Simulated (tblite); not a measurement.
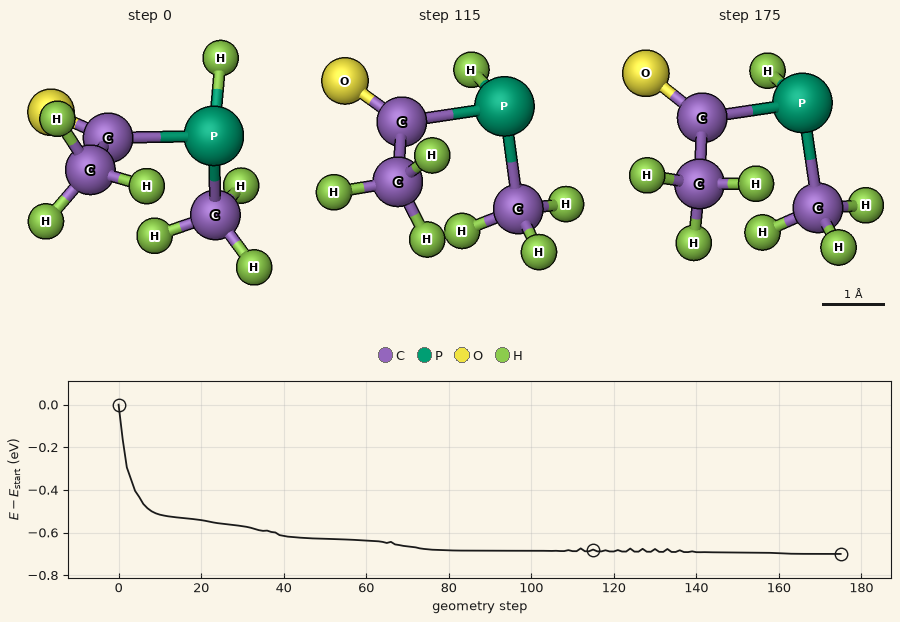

Frames of a relaxation of C₃H₇OP, marked on the history of the run. The picture is a ball-and-stick view, seen from a free direction.

These are results of GFN2-xTB geometry optimisation, gas phase in tblite, not measurements. 

Question: Describe the path.

Answer: The energy falls by 0.700 eV in 175 geometry steps. The largest move after the best rigid fit is that of an H atom, 1.96 Å. By element the largest moves are H 1.96 Å, O 0.75 Å, P 0.61 Å, C 0.47 Å. Among the contacts that change: H–P 1.453 → 1.395 Å, C–H 1.136 → 1.088 Å, C–O 1.241 → 1.204 Å, C–H 1.116 → 1.088 Å. Bond angles that change, for instance: C–P–H 104.9° → 93.5°, C–P–H 105.8° → 96.7°, C–P–C 104.9° → 99.0°. Groups turn about C–C by about 80°, C–P by about 60°, C–P by about 40°. From step 0 to 115: an H atom moves most (1.48 Å), energy −0.680 eV. From step 115 to 175: an H atom moves most (0.62 Å), energy −0.021 eV.

Cost: the GFN2-xTB geometry optimisation behind this (12 atoms in its input) took 1.3 s on one thread of Arm Neoverse N1, with a peak memory of 0.18 GiB. The host was shared, so the time is rough.
